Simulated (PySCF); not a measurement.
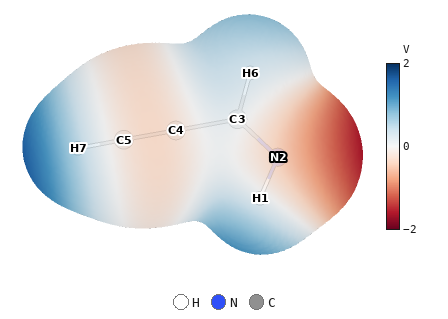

The picture shows: C$_{3}$H$_{3}$N (SMILES [H]/N=C\C#C). The molecular electrostatic potential painted on the density surface at 0.001 e/bohr³, seen across its widest extent; the colour scale runs from red (negative) to blue (positive).

Geometry: PBE0-D3(BJ)/def2-SVP.

Method: PySCF 2.14.0, PBE0/pcSseg-1, SCF density, gas phase, non-relativistic.

```xyz
7

H    -1.5771   -1.0892   -0.3404
N    -1.7568   -0.3473    0.3457
C    -0.6995    0.3355    0.5360
C     0.5730    0.1285   -0.0979
C     1.6487   -0.0396   -0.6333
H    -0.7439    1.1716    1.2533
H     2.5976   -0.1921   -1.1150
```

**Where is the surface potential most negative and most positive?**

The most negative region (about −1.6 V) lies over N2, the most positive (about +1.6 V) over H7. N2 is a likely acceptor of a hydrogen bond.

Cost: the PBE0/pcSseg-1 NMR shielding run behind this (7 atoms in its input) took 5.1 s of wall time on one thread of Arm Neoverse V1, with a peak memory of 0.39 GiB. The host was shared with other jobs.
